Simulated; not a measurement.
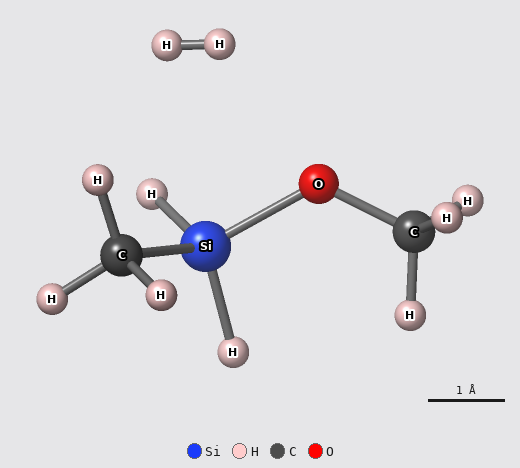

The starting structure (ball-and-stick view, seen at a tilt).

Geometry relaxation, with input and output: C2H10OSi (part 1 of 3)

- system: C2H10OSi
- method: RKS PBE/def2-SVP

It belongs to a series of runs on one base structure; here: end point B relaxed.

Output:
```
The last accepted step is kept in [file] (removed where the run ends without a failure and the disk answers)
Engine: dft, x86_64-unknown-linux-gnu
Functional definition: PBE
  parameter kappa = 0.804
  parameter beta = 0.06672455060314922
  exchange = pbe_x(kappa = kappa, mu = beta*pi^2/3)
  correlation = pbe_c(beta = beta)
1235 factors; their error is unknown
mean field evaluation 1: about -12134.9302 eV, gradient 6.9e1 eV
mean field evaluation 2: about -12110.0512 eV, gradient 1.2e2 eV
mean field evaluation 4: about -12145.9591 eV, gradient 8.8e0 eV
mean field evaluation 8: about -12146.1304 eV, gradient 8.5e-2 eV
mean field evaluation 16: about -12146.0685 eV, gradient 6.3e-5 eV
mean field -12146.06853056 eV, -446.3597855972 hartree, gradient 6.3e-5 eV, S^2 0.000000; 0 other end points of the search recorded, 0 dependent functions left out
the calculation of the forces begins
reference -12146.06856841 eV, -446.3597869879 hartree; 22, 22 occupied and 88, 88 virtual orbitals, 1235 factors
relax step   1: F+E_penalty+E_count = -12146.06853056 eV  Δ(F+E_penalty+E_count) = +0.000e0 eV  max|allowed force component| = 2.337e0 eV/Å  Δτ_max = 0.0000 Å  (25 SCF iters, accepted)
these checks for a lower state are left out or cut short: starts, cluster_reference, orbital_swaps, neighbouring_geometries, increment
1235 factors; their error is unknown
mean field -12146.21470996 eV, -446.3651575911 hartree, gradient 9.1e-6 eV, S^2 0.000000; 0 other end points of the search recorded, 0 dependent functions left out
[... from here on the field's lines of each further geometry are left out, up to the last ...]
relax step   2: F+E_penalty+E_count = -12146.21470996 eV  Δ(F+E_penalty+E_count) = -1.462e-1 eV  max|allowed force component| = 5.863e-1 eV/Å  Δτ_max = 0.1985 Å  (29 SCF iters, accepted)
relax step   3: F+E_penalty+E_count = -12146.25044228 eV  Δ(F+E_penalty+E_count) = -3.573e-2 eV  max|allowed force component| = 5.372e-1 eV/Å  Δτ_max = 0.1951 Å  (29 SCF iters, accepted)
relax step   4: F+E_penalty+E_count = -12146.27971607 eV  Δ(F+E_penalty+E_count) = -2.927e-2 eV  max|allowed force component| = 1.768e-1 eV/Å  Δτ_max = 0.2000 Å  (29 SCF iters, accepted)
relax step   5: F+E_penalty+E_count = -12146.25949338 eV  Δ(F+E_penalty+E_count) = +2.022e-2 eV  max|allowed force component| = 6.188e-1 eV/Å  Δτ_max = 0.2000 Å  (29 SCF iters, rejected (line search))
relax step   6: F+E_penalty+E_count = -12146.28883344 eV  Δ(F+E_penalty+E_count) = -9.117e-3 eV  max|allowed force component| = 9.619e-2 eV/Å  Δτ_max = 0.1000 Å  (28 SCF iters, accepted)
relax step   7: F+E_penalty+E_count = -12146.29617358 eV  Δ(F+E_penalty+E_count) = -7.340e-3 eV  max|allowed force component| = 6.364e-2 eV/Å  Δτ_max = 0.1000 Å  (28 SCF iters, accepted)
relax step   8: F+E_penalty+E_count = -12146.30091976 eV  Δ(F+E_penalty+E_count) = -4.746e-3 eV  max|allowed force component| = 3.479e-1 eV/Å  Δτ_max = 0.1462 Å  (28 SCF iters, accepted)
relax step   9: F+E_penalty+E_count = -12146.31412427 eV  Δ(F+E_penalty+E_count) = -1.320e-2 eV  max|allowed force component| = 4.852e-2 eV/Å  Δτ_max = 0.1245 Å  (28 SCF iters, accepted)
relax step  10: F+E_penalty+E_count = -12146.32424146 eV  Δ(F+E_penalty+E_count) = -1.012e-2 eV  max|allowed force component| = 2.419e-1 eV/Å  Δτ_max = 0.1951 Å  (27 SCF iters, accepted)
relax step  11: F+E_penalty+E_count = -12146.32996923 eV  Δ(F+E_penalty+E_count) = -5.728e-3 eV  max|allowed force component| = 2.406e-1 eV/Å  Δτ_max = 0.1123 Å  (29 SCF iters, accepted)
relax step  12: F+E_penalty+E_count = -12146.33477420 eV  Δ(F+E_penalty+E_count) = -4.805e-3 eV  max|allowed force component| = 1.404e-1 eV/Å  Δτ_max = 0.0746 Å  (29 SCF iters, accepted)
relax step  13: F+E_penalty+E_count = -12146.33815660 eV  Δ(F+E_penalty+E_count) = -3.382e-3 eV  max|allowed force component| = 4.098e-2 eV/Å  Δτ_max = 0.1281 Å  (28 SCF iters, accepted)
relax step  14: F+E_penalty+E_count = -12146.33906060 eV  Δ(F+E_penalty+E_count) = -9.040e-4 eV  max|allowed force component| = 1.688e-1 eV/Å  Δτ_max = 0.1584 Å  (28 SCF iters, accepted)
relax step  15: F+E_penalty+E_count = -12146.34042406 eV  Δ(F+E_penalty+E_count) = -1.363e-3 eV  max|allowed force component| = 5.688e-2 eV/Å  Δτ_max = 0.0216 Å  (29 SCF iters, accepted)
relax step  16: F+E_penalty+E_count = -12146.34104674 eV  Δ(F+E_penalty+E_count) = -6.227e-4 eV  max|allowed force component| = 2.778e-2 eV/Å  Δτ_max = 0.0587 Å  (28 SCF iters, accepted)
relax step  17: F+E_penalty+E_count = -12146.34179024 eV  Δ(F+E_penalty+E_count) = -7.435e-4 eV  max|allowed force component| = 6.843e-2 eV/Å  Δτ_max = 0.1269 Å  (28 SCF iters, accepted)
relax step  18: F+E_penalty+E_count = -12146.34228983 eV  Δ(F+E_penalty+E_count) = -4.996e-4 eV  max|allowed force component| = 7.721e-2 eV/Å  Δτ_max = 0.0755 Å  (29 SCF iters, accepted)
relax step  19: F+E_penalty+E_count = -12146.34286558 eV  Δ(F+E_penalty+E_count) = -5.758e-4 eV  max|allowed force component| = 8.444e-2 eV/Å  Δτ_max = 0.0655 Å  (29 SCF iters, accepted)
relax step  20: F+E_penalty+E_count = -12146.34389538 eV  Δ(F+E_penalty+E_count) = -1.030e-3 eV  max|allowed force component| = 1.079e-1 eV/Å  Δτ_max = 0.1661 Å  (27 SCF iters, accepted)
relax step  21: F+E_penalty+E_count = -12146.34444212 eV  Δ(F+E_penalty+E_count) = -5.467e-4 eV  max|allowed force component| = 1.581e-1 eV/Å  Δτ_max = 0.1267 Å  (28 SCF iters, accepted)
relax step  22: F+E_penalty+E_count = -12146.34512377 eV  Δ(F+E_penalty+E_count) = -6.816e-4 eV  max|allowed force component| = 1.048e-1 eV/Å  Δτ_max = 0.0322 Å  (29 SCF iters, accepted)
relax step  23: F+E_penalty+E_count = -12146.34691373 eV  Δ(F+E_penalty+E_count) = -1.790e-3 eV  max|allowed force component| = 5.802e-2 eV/Å  Δτ_max = 0.1978 Å  (28 SCF iters, accepted)
relax step  24: F+E_penalty+E_count = -12146.34811263 eV  Δ(F+E_penalty+E_count) = -1.199e-3 eV  max|allowed force component| = 8.638e-2 eV/Å  Δτ_max = 0.1968 Å  (28 SCF iters, accepted)
relax step  25: F+E_penalty+E_count = -12146.34887738 eV  Δ(F+E_penalty+E_count) = -7.647e-4 eV  max|allowed force component| = 7.253e-2 eV/Å  Δτ_max = 0.0434 Å  (29 SCF iters, accepted)
relax step  26: F+E_penalty+E_count = -12146.34944614 eV  Δ(F+E_penalty+E_count) = -5.688e-4 eV  max|allowed force component| = 8.837e-2 eV/Å  Δτ_max = 0.0548 Å  (29 SCF iters, accepted)
relax step  27: F+E_penalty+E_count = -12146.35017795 eV  Δ(F+E_penalty+E_count) = -7.318e-4 eV  max|allowed force component| = 1.085e-1 eV/Å  Δτ_max = 0.1100 Å  (28 SCF iters, accepted)
relax step  28: F+E_penalty+E_count = -12146.35074380 eV  Δ(F+E_penalty+E_count) = -5.659e-4 eV  max|allowed force component| = 1.144e-1 eV/Å  Δτ_max = 0.1297 Å  (28 SCF iters, accepted)
relax step  29: F+E_penalty+E_count = -12146.35113577 eV  Δ(F+E_penalty+E_count) = -3.920e-4 eV  max|allowed force component| = 7.694e-2 eV/Å  Δτ_max = 0.0442 Å  (29 SCF iters, accepted)
relax step  30: F+E_penalty+E_count = -12146.35172261 eV  Δ(F+E_penalty+E_count) = -5.868e-4 eV  max|allowed force component| = 3.877e-2 eV/Å  Δτ_max = 0.0886 Å  (28 SCF iters, accepted)
relax step  31: F+E_penalty+E_count = -12146.35199084 eV  Δ(F+E_penalty+E_count) = -2.682e-4 eV  max|allowed force component| = 2.239e-2 eV/Å  Δτ_max = 0.1068 Å  (28 SCF iters, accepted)
the calculation of the forces begins
reference -12146.35213194 eV, -446.3702077555 hartree; 22, 22 occupied and 88, 88 virtual orbitals, 1235 factors
relax step  32: F+E_penalty+E_count = -12146.35209247 eV  Δ(F+E_penalty+E_count) = -1.016e-4 eV  max|allowed force component| = 2.301e-2 eV/Å  Δτ_max = 0.0527 Å  (29 SCF iters, accepted)
```

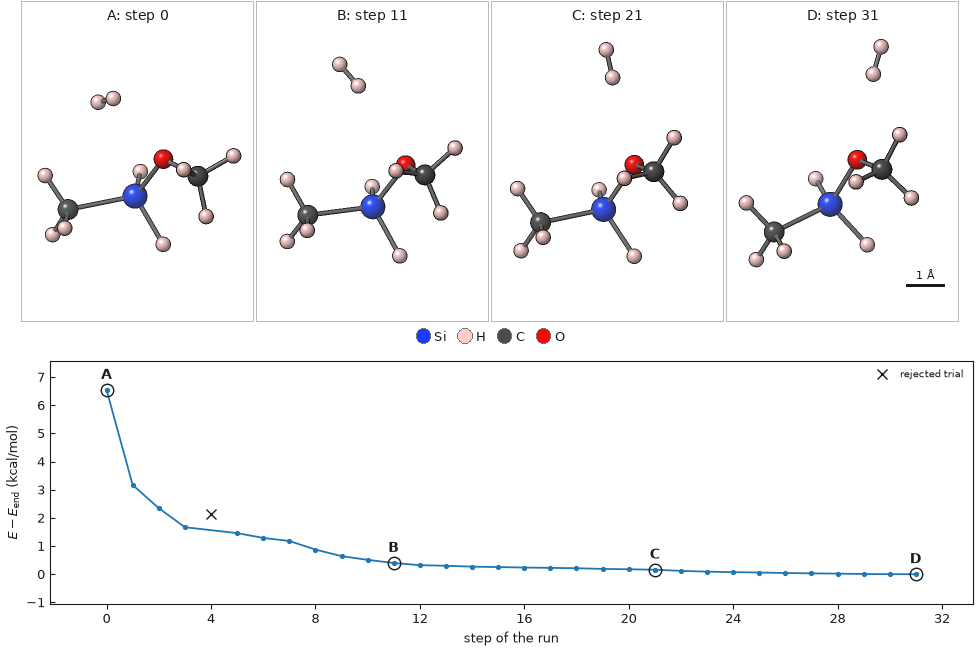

Frames of the relaxation (ball-and-stick view, seen at a tilt) above the curves, on which the letters mark them (the first geometry is step 0 here and step 1 in the log).

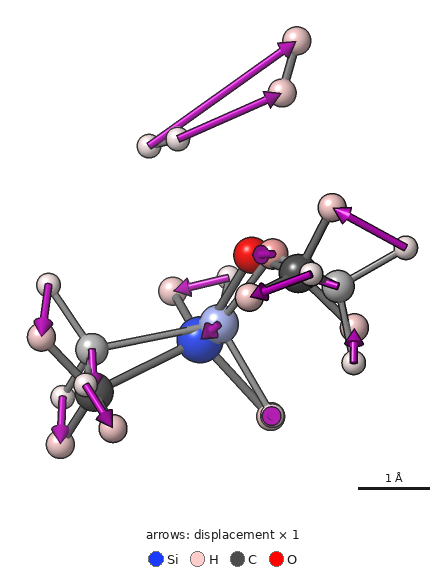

Start (faint) and end (solid) with the displacements as pink arrows, at true length (ball-and-stick view, seen at a tilt). The two geometries are laid on each other by the best rigid fit. After 31 geometry steps the energy has fallen by 6.54 kcal/mol. The largest force component goes from 2.3 to 0.023 eV/Å. The line search rejected the trial step at point 4 (counted from 0) and went back. H2 moves most after the best rigid fit: 2.63 Å. Largest moves by element: H 2.63 Å, C 0.67 Å, O 0.54 Å, Si 0.40 Å. Among the contacts that change: H2–H6 0.706 → 0.772 Å, Si1–O7 1.735 → 1.690 Å. Among the angles that change: H4–Si1–O7 108.6° → 104.6°, H3–Si1–O7 106.4° → 109.4°, O7–C8–H13 110.4° → 112.5°. (Atoms are counted from 1 in the order of the input.)

```
1235 factors; their error is unknown
mean field -12146.35209247 eV, -446.3702063050 hartree, gradient 2.2e-5 eV, S^2 0.000000; 1 other end points of the search recorded, 0 dependent functions left out
the calculation of the forces begins
reference -12146.35213194 eV, -446.3702077555 hartree; 22, 22 occupied and 88, 88 virtual orbitals, 1235 factors
Total energy: -12146.35213194 eV, -446.3702077555 hartree
Atom 0 at    -0.719728    -0.272247    -0.910488 Å, force    -0.003756     0.000642    -0.004121 eV/Å
Atom 1 at     1.555841     3.518716    -0.068895 Å, force    -0.012209    -0.023006    -0.003494 eV/Å
Atom 2 at    -0.158179    -1.295945    -1.871995 Å, force    -0.004530     0.008392     0.010292 eV/Å
Atom 3 at    -1.442915     0.801757    -1.668790 Å, force     0.004040    -0.005377     0.003684 eV/Å
Atom 4 at    -1.876912    -1.124663     0.309042 Å, force     0.002736     0.004027     0.010506 eV/Å
Atom 5 at     1.227612     2.823862    -0.141834 Å, force     0.012226     0.022160     0.003419 eV/Å
Atom 6 at     0.551892     0.532192    -0.140888 Å, force    -0.016300     0.000922    -0.008730 eV/Å
Atom 7 at     1.584611    -0.135824     0.554501 Å, force     0.013947    -0.009626     0.009939 eV/Å
Atom 8 at    -1.359769    -1.924947     0.877341 Å, force    -0.004902     0.008245    -0.004052 eV/Å
Atom 9 at    -2.295325    -0.397322     1.034842 Å, force     0.008150    -0.012033    -0.012517 eV/Å
Atom 10 at    -2.723865    -1.593440    -0.234519 Å, force     0.002240     0.002049    -0.001339 eV/Å
Atom 11 at     2.341106     0.613463     0.867410 Å, force     0.001297     0.004087    -0.001246 eV/Å
Atom 12 at     1.216582    -0.649283     1.473629 Å, force    -0.002350     0.001052    -0.000463 eV/Å
Atom 13 at     2.099150    -0.896318    -0.079156 Å, force    -0.000589    -0.001534    -0.001879 eV/Å
Dipole moment:    -0.048901    -0.324695     0.167361 e Å
```

Trajectory as extended XYZ (Å, eV, eV/Å), 32 frames, from step=1 to step=32:
```
14
Properties=species:S:1:pos:R:3:forces:R:3 step=1 energy=-12146.06853
Si   -0.4233   -0.1306   -0.7803    0.8828   0.0845   0.3764
H    -0.7176    2.4274    0.1236   -2.3368   0.7060  -0.9565
H    -0.1094   -1.4399   -1.4653    0.0189  -0.0154  -0.0092
H    -0.7423    0.8973   -1.8276    0.0028  -0.0073  -0.0018
C    -1.8881   -0.3900    0.3747    0.0325   0.0391  -0.0305
H    -0.0854    2.2988    0.4102    2.2705  -0.3913   1.0510
O     1.0260    0.3507    0.0439   -0.8694  -0.3607  -0.5084
C     2.1385   -0.4882    0.2699   -0.0355  -0.0551   0.0289
H    -1.6460   -1.1622    1.1301   -0.0173  -0.0410   0.0557
H    -2.1755    0.5387    0.9041    0.0063   0.0083   0.0187
H    -2.7670   -0.7406   -0.2078    0.0416  -0.0013  -0.0032
H     3.0565   -0.0472   -0.1799   -0.0113   0.0182  -0.0080
H     2.3222   -0.6037    1.3624    0.0004   0.0043  -0.0010
H     2.0114   -1.5105   -0.1577    0.0146   0.0115  -0.0119
14
Properties=species:S:1:pos:R:3:forces:R:3 step=2 energy=-12146.21471
Si   -0.4132   -0.1741   -0.7935    0.5272   0.1798   0.3069
H    -0.7668    2.6120    0.1773    0.1548   0.0827   0.1184
H    -0.0951   -1.4812   -1.4772   -0.0014  -0.0446  -0.0106
H    -0.7345    0.8619   -1.8338    0.0040  -0.0255  -0.0133
C    -1.8763   -0.4035    0.3712    0.0293  -0.0390  -0.0261
H    -0.0822    2.3479    0.4247   -0.1638   0.1155  -0.0521
O     1.0115    0.3182    0.0285   -0.5863  -0.2579  -0.3480
C     2.1336   -0.5043    0.2659    0.0300   0.0192   0.0342
H    -1.6481   -1.1719    1.1366   -0.0163  -0.0220   0.0216
H    -2.1556    0.5330    0.8930    0.0420   0.0065  -0.0237
H    -2.7575   -0.7487   -0.2101    0.0016  -0.0091   0.0055
H     3.0467   -0.0498   -0.1810   -0.0132  -0.0001   0.0031
H     2.3141   -0.6113    1.3598   -0.0111  -0.0051  -0.0105
H     2.0235   -1.5283   -0.1612    0.0031  -0.0005  -0.0053
14
Properties=species:S:1:pos:R:3:forces:R:3 step=3 energy=-12146.25044
Si   -0.4098   -0.2107   -0.8047    0.2454   0.1078   0.1724
H    -0.7571    2.7916    0.2530    0.5372  -0.2239   0.1730
H    -0.0903   -1.5214   -1.4819   -0.0009  -0.0422  -0.0125
H    -0.7326    0.8215   -1.8486   -0.0067  -0.0144  -0.0104
C    -1.8705   -0.4281    0.3644    0.0173  -0.0353  -0.0229
H    -0.0882    2.4092    0.4226   -0.5216   0.3375  -0.1279
O     0.9949    0.2931    0.0121   -0.2949  -0.1605  -0.1931
C     2.1266   -0.5128    0.2626    0.0409   0.0384   0.0397
H    -1.6494   -1.1903    1.1387   -0.0072  -0.0109   0.0034
H    -2.1369    0.5180    0.8760    0.0309   0.0059  -0.0213
H    -2.7569   -0.7693   -0.2111   -0.0046  -0.0037   0.0095
H     3.0368   -0.0483   -0.1799   -0.0177   0.0009   0.0066
H     2.3004   -0.6127    1.3582   -0.0139  -0.0022  -0.0119
H     2.0328   -1.5397   -0.1613   -0.0043   0.0026  -0.0046
14
Properties=species:S:1:pos:R:3:forces:R:3 step=4 energy=-12146.27972
Si   -0.4310   -0.2852   -0.8404    0.1277   0.1624   0.0742
H    -0.6425    2.9184    0.3568    0.1729  -0.0384   0.0708
H    -0.1100   -1.6090   -1.4957    0.0131  -0.0015  -0.0008
H    -0.7714    0.7397   -1.8879   -0.0049  -0.0478  -0.0330
C    -1.8779   -0.4666    0.3451   -0.0038  -0.0154   0.0125
H    -0.0016    2.5034    0.4911   -0.1768   0.0904  -0.0581
O     0.9555    0.2663   -0.0433   -0.1194  -0.0689  -0.1126
C     2.1092   -0.4859    0.2607   -0.0822  -0.0310   0.0110
H    -1.6613   -1.2180    1.1308   -0.0198  -0.0032   0.0158
H    -2.1014    0.5019    0.8380    0.0061  -0.0373  -0.0120
H    -2.7844   -0.7920   -0.2070   -0.0099  -0.0008   0.0117
H     3.0120    0.0124   -0.1562    0.0153  -0.0048   0.0066
H     2.2403   -0.5651    1.3635    0.0295  -0.0195  -0.0073
H     2.0646   -1.5203   -0.1554    0.0522   0.0159   0.0212
14
Properties=species:S:1:pos:R:3:forces:R:3 step=5 energy=-12146.25949 accepted=F
Si   -0.4456   -0.2611   -0.8449    0.0629  -0.6188  -0.0498
H    -0.5741    3.0905    0.4324    0.0574  -0.0171   0.0147
H    -0.1014   -1.5825   -1.4808    0.0023  -0.1536  -0.0516
H    -0.7832    0.6652   -1.9776   -0.0611   0.2006   0.1563
C    -1.8841   -0.5095    0.3506   -0.0329   0.1998  -0.0483
H     0.0077    2.5846    0.4561   -0.0441   0.0237  -0.0048
O     0.9520    0.2628   -0.0716    0.0557   0.1006   0.1051
C     2.0926   -0.4983    0.2610    0.2569   0.1665  -0.0350
H    -1.6788   -1.2606    1.1400    0.1334  -0.0034  -0.0756
H    -2.1173    0.4486    0.8507   -0.0716   0.1007   0.0987
H    -2.7981   -0.8302   -0.1907    0.0196  -0.0058  -0.0704
H     3.0078    0.0107   -0.1179   -0.0387   0.0361  -0.0079
H     2.2199   -0.5958    1.3625   -0.1477   0.0211   0.0342
H     2.1027   -1.5244   -0.1695   -0.1922  -0.0502  -0.0655
```

Time and hardware: the PBE/def2-SVP relaxation behind this (14 atoms in its input) took 44 s of wall time on 2 threads of Intel Xeon Platinum 8488C (Sapphire Rapids), with a peak memory of 0.16 GiB. Command: `dft run input.yaml --threads 2 --pin off --max-ram 3072MiB --backend cpu --events-out ev --progress --plain --runs-dir out`. The host was shared, and the program was a development build.
